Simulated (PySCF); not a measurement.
**C₇H₉NOS (SMILES NC(=O)C1=CSCCC=C1): density, localisation and related maps**

```
atom    x (Å)    y (Å)    z (Å)
   N   3.0184   0.4479   0.4267
   C   2.3426  -0.5388  -0.2188
   O   2.9264  -1.4182  -0.8196
   C   0.8496  -0.4524  -0.1361
   C   0.2184  -1.1160  -1.1274
   S  -1.4245  -1.4004  -1.5473
   C  -2.4296  -0.5381  -0.3003
   C  -1.9307   0.8858  -0.0333
   C  -0.9023   0.8882   1.0499
   C   0.2863   0.2870   0.9773
   H   2.5583   1.2716   0.7697
   H   4.0208   0.4604   0.3343
   H   0.8546  -1.6268  -1.8407
   H  -2.4277  -1.1307   0.6130
   H  -3.4343  -0.5398  -0.7237
   H  -1.5136   1.2922  -0.9581
   H  -2.7763   1.5107   0.2588
   H  -1.1805   1.3784   1.9721
   H   0.9342   0.3484   1.8433
```

Geometry: GFN2-xTB.

Theory: PBE0/pcSseg-1, SCF density, gas phase, non-relativistic (PySCF).

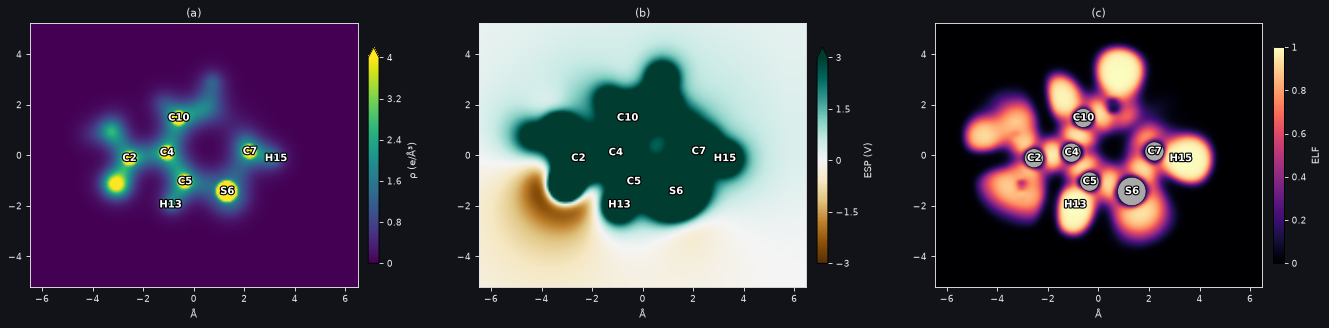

Figure 1. (a) total electron density; (b) molecular electrostatic potential; (c) ELF on the plane of atoms C4, C5 and H13. Grey discs cover the atomic cores in the ELF map.

Interpret the plot.

Answer.
- The section cuts through C, S and H sites.
- C–C (1.35 Å): ρ at the midpoint is about 2.2 e/Å³; the ELF peaks at about 0.90 between the atoms: a covalent bond.
- C–S (1.72 Å): the density is about 1.4 e/Å³ at the midpoint; the ELF peaks at about 0.90 between the atoms; a covalent bond.
- C–C (1.45 Å): ρ at the midpoint is about 1.9 e/Å³; the ELF peaks at about 0.95 between the atoms: localised, covalent bonding.
- C–C (1.50 Å): ρ is about 1.8 e/Å³ halfway; the ELF peaks at about 0.95 between the atoms: localised, covalent bonding.
- The ELF also peaks beside S6, O3 and N1, away from the bonds: lone-pair regions.
- In this plane, outside the dense part of the molecule, the potential is most negative (−2.5 V) near O3, which lies off the plane.

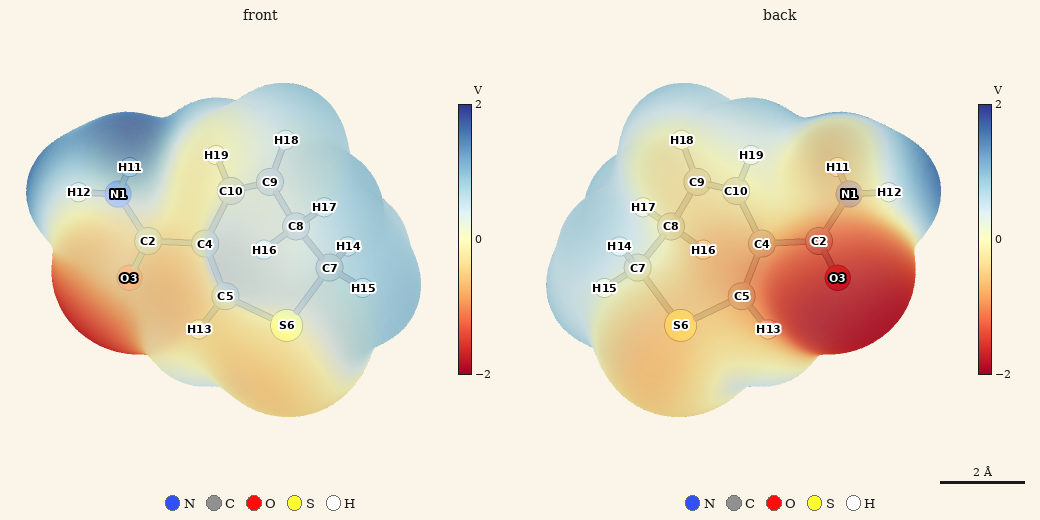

Figure 2. The molecular electrostatic potential painted on the density surface at 0.001 e/bohr³, seen from the front and from behind; the colour scale runs from red (negative) to blue (positive).

Which sites attract a positive test charge, and which a negative one?

Answer. A positive charge is drawn to the negative regions and a negative charge to the positive ones. The most negative region (about −1.9 V) lies over O3, the most positive (about +1.6 V) over H11. O3 is a likely acceptor of a hydrogen bond.

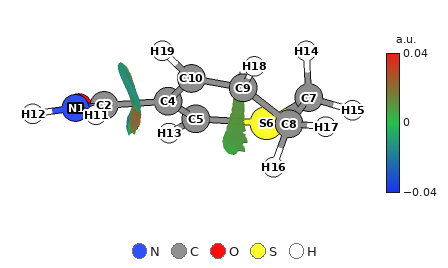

Figure 3. Non-covalent interaction (NCI) plot: the surface where the reduced density gradient is 0.5, for densities under 0.05 a.u., coloured by sign(λ₂)ρ; seen from one side.

Identify the weak interactions.

Answer.
- Between H13 and C5 on one side and O3 and C2 on the other: a weak contact, attractive (blue-green) on one side and crowded (olive to red) on the other
- Between N1 and H11 on one side and C10 and H19 on the other: a weak contact, attractive (blue-green) on one side and crowded (olive to red) on the other
- Between C8 and C9 on one side and C5 and C4 on the other: a weak contact (green)

Timing: the PBE0/pcSseg-1 NMR shielding run behind this (19 atoms in its input) took 60 s of wall time on one thread of Arm Neoverse V1, with a peak memory of 1 GiB. The host was shared with other jobs.
